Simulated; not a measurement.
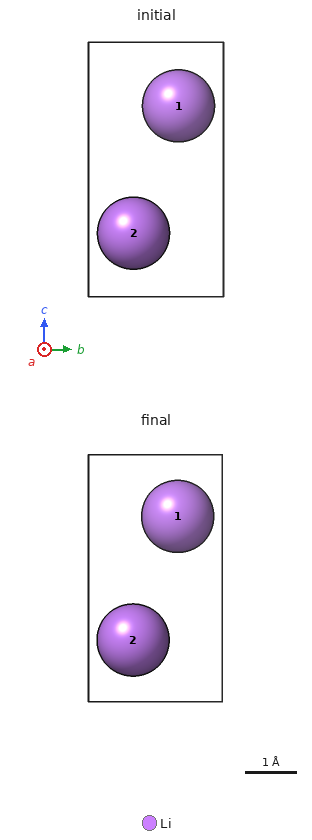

The structure of solid Li (built on the hcp type) (coarse preliminary run) before (top) and after (bottom) a relaxation, at one scale.

The picture is a spheres-only view of the cell of the calculation, seen along the a axis.

Computed with an electronic-structure code, DFT PBE, scalar-relativistic, plane waves, PAW. Settings: plane-wave cutoff 420 eV; k-point mesh 8 × 8 × 4; occupations gaussian; smearing width 0.05 eV; no spin polarisation; cell and atoms relaxed; force threshold 0.03 eV/Å; at most 60 steps.

Question: What changed between the two?

Answer: Over 2 accepted moves (3 points after the start) the energy falls by 2.5 meV per atom. All forces vanish by symmetry, so only the cell relaxes. The pressure goes from −0.59 to 0.01 GPa. At 1 point the geometry stayed and the basis and grid were re-selected for the new cell (energy shift of less than 0.05 meV per atom at most each time). The atoms keep their places relative to the cell (all moves are under 0.005 Å). The drawn cell changes as follows: a = b 3.109 → 3.081 Å (−0.9 %), c 5.078 → 4.930 Å (−2.9 %); the volume changes by −4.6 %. Among the contacts that change: Li1–Li2 3.109 → 3.040 Å, Li1–Li1 3.109 → 3.081 Å. The space group stays P6_3/mmc (No. 194). The run took roughly 4 core-seconds on a shared host.
